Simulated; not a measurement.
```sh
dft run in.yaml --threads 2 --pin off --events-out ev --progress --plain --max-ram 4352MiB
```

```yaml
crystal:
  periodic: [false, false, false]
  atoms:
    - {symbol: O, position_ang: [-1.721584, -0.132556, -0.343914]}
    - {symbol: C, position_ang: [-1.108610, 0.814600, -0.506767]}
    - {symbol: S, position_ang: [1.568743, 0.219485, 0.276612]}
    - {symbol: H, position_ang: [1.210415, -1.038028, 0.593524]}
basis:
  gaussian: {orbitals: "def2-TZVPPD.json"}
total_charge: -1
hamiltonian: {xc: {name: B3LYP}, dispersion: d4}
```

Work out the structure from the coordinates.

The species is CHOS(-). Judged by distances it falls into 2 fragments: CO, HS. The point group is Cs. All atoms lie on one plane.

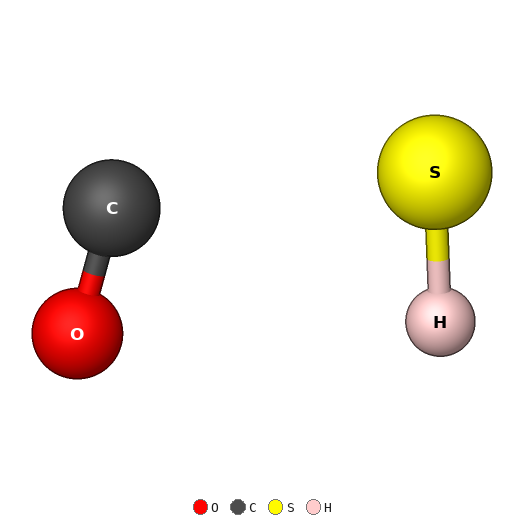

Cost: the B3LYP-D4/def2-TZVPPD run behind this (4 atoms in its input) took 1.2 s (wall time) on 2 threads of Intel Xeon Platinum 8488C. The host was shared with other jobs. The program was a development build.
